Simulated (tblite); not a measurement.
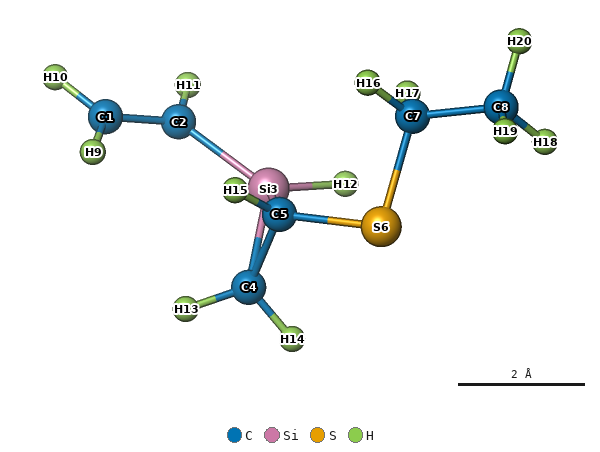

**Figure 1.** The input geometry (ball-and-stick view, seen at a tilt; atoms are numbered from 1 in the order of the input).

## Frequency calculation, with input and output: C$_{6}$H$_{12}$SSi

System: C$_{6}$H$_{12}$SSi.
Method: GFN2-xTB harmonic vibrations, gas phase (tblite 0.8.0).

It belongs to a series of runs on one base structure; here: H on Si replaced by vinyl.

Input:
```
{"job": {"kind": "ir", "xc": "GFN2-xTB", "basis": "xTB"}, "charge": 0, "multiplicity": 1}
C     -3.346908     1.023618     0.451270
C     -2.769717     0.512179    -0.627520
Si    -1.327702    -0.673190    -0.617976
C     -1.057342    -1.805662     0.864666
C     -0.120903    -0.598166     0.850738
S      1.621193    -0.954111     0.614240
C      2.091716     0.584711    -0.260455
C      3.552355     0.542619    -0.662812
H     -3.005569     0.785022     1.445517
H     -4.184088     1.701529     0.391895
H     -3.154907     0.785331    -1.601377
H     -0.783721    -1.089884    -1.899311
H     -1.762225    -1.843289     1.684342
H     -0.572616    -2.759482     0.712685
H     -0.260565     0.119930     1.651723
H      1.892640     1.417748     0.415683
H      1.436492     0.666782    -1.130546
H      3.740409    -0.304020    -1.318872
H      4.183336     0.440112     0.217005
H      3.822975     1.458900    -1.183931
```

The first line tells a small driver script what to run in tblite; the rest is the geometry in Å.

Hardware: 1 CPU thread, shared host.

Launched with:
```bash
OMP_NUM_THREADS=1 python <driver script> task.json out
```

What the program printed:
```
mode    cm-1     km/mol
  1      39.2      0.12
  2      45.9      0.08
  3      61.2      3.82
  4      79.9      0.81
  5     104.0      1.91
  6     142.3      3.02
  7     189.9      1.69
  8     214.5      0.71
  9     317.0      0.66
 10     323.2      1.61
 11     350.7     14.89
 12     460.0     19.71
 13     511.3     82.03
 14     603.2     74.42
 15     621.8     12.20
 16     664.3      7.38
 17     691.4      9.76
 18     713.7     35.74
 19     755.3     12.41
 20     796.7     37.39
 21     800.2     21.60
 22     908.4     10.20
 23     915.4     27.52
 24    1007.9      5.19
 25    1019.6      5.76
 26    1021.9     13.19
 27    1025.0      3.97
 28    1033.6     39.20
 29    1057.9     11.12
 30    1086.6      3.89
 31    1104.4     17.41
 32    1202.7      8.25
 33    1222.0      0.02
 34    1255.7     16.74
 35    1277.8      2.34
 36    1405.8      6.48
 37    1413.6      2.09
 38    1427.7      3.74
 39    1457.6      1.83
 40    1485.1      4.55
 41    1497.0      2.45
 42    1650.6      5.44
 43    2343.6    249.98
 44    2944.4     28.40
 45    2966.5     13.89
 46    2985.4     23.44
 47    3023.7     35.48
 48    3039.5     22.96
 49    3042.9     30.80
 50    3044.2     12.31
 51    3053.0     21.02
 52    3076.8     14.68
 53    3082.8     27.26
 54    3106.6     46.28
```

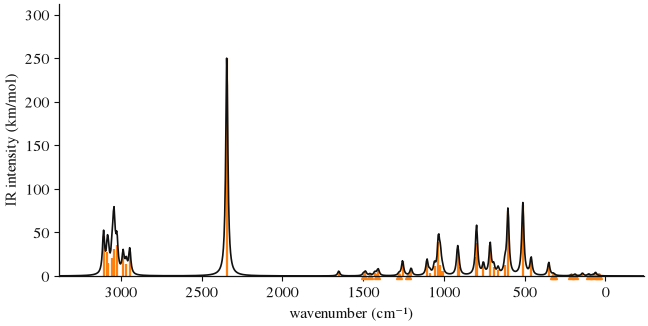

**Figure 2.** Harmonic infrared spectrum, unscaled: sticks (degenerate modes added up, dark ones marked on the axis) with a Lorentzian envelope of 16 cm⁻¹ full width, scaled to the tallest stick. 54 modes from 39 to 3107 cm⁻¹, none imaginary. The strongest line is at 2344 cm⁻¹ (250 km/mol).

Summary:

- outcome: converged
- total energy: −648.4696 eV
- zero-point energy: 99.6000 kcal/mol
- wall time: 1.6 s
- peak memory: 0.18 GiB

Hardware used: one thread of Arm Neoverse N1. The machine was shared with other jobs.
